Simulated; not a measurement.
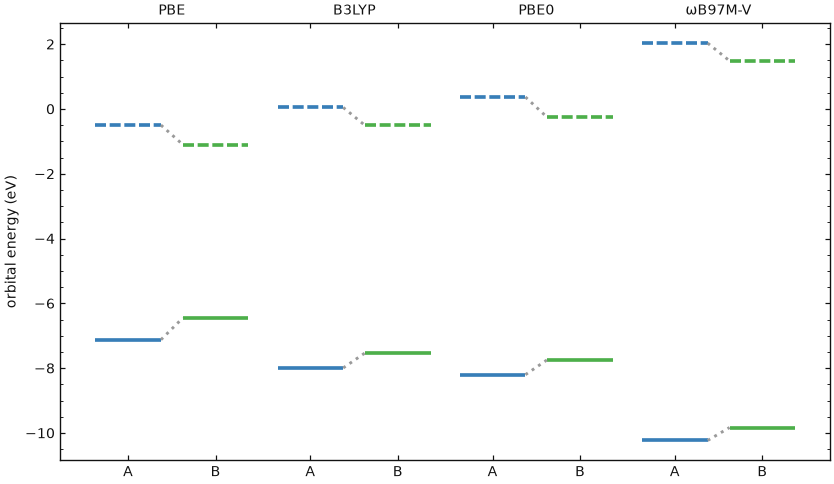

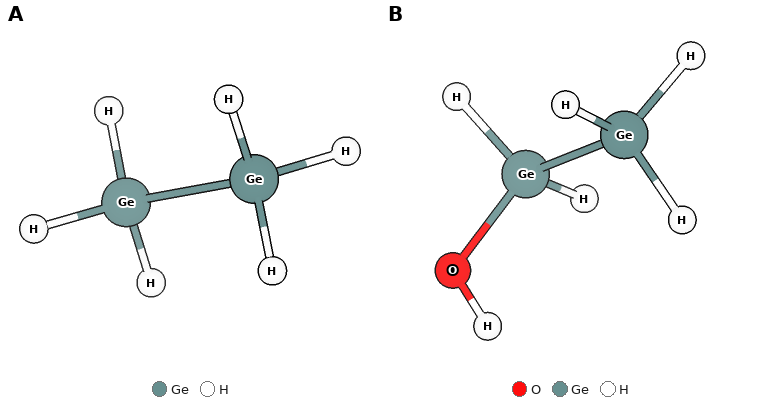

One change: A, Ge₂H₆ (SMILES [GeH3][GeH3]), becomes B, Ge₂H₆O (SMILES [OH][GeH2][GeH3]). H on Ge is replaced by OH. HOMO (solid) and LUMO (dashed) computed in def2-TZVPP at PBE0-D4/def2-TZVP geometries, both minima by their frequencies, gas phase. Empty levels above zero depend strongly on the basis.

What does the change do to HOMO and LUMO?

Answer. PBE: the HOMO rises by 0.67 eV, the LUMO falls by 0.60 eV, and the separation goes from 6.62 to 5.35 eV. B3LYP: the HOMO rises by 0.46 eV, the LUMO falls by 0.56 eV, and the separation goes from 8.04 to 7.02 eV. PBE0: the HOMO rises by 0.46 eV, the LUMO falls by 0.63 eV, and the separation goes from 8.57 to 7.48 eV. ωB97M-V: the HOMO rises by 0.40 eV, the LUMO falls by 0.55 eV, and the separation goes from 12.26 to 11.32 eV.

Do the functionals agree on the effect?

Answer. They agree on the direction for both levels; the HOMO shift lies between 0.40 and 0.67 eV and the LUMO shift between −0.63 and −0.55 eV, while the separations themselves differ by up to 6.0 eV between functionals.
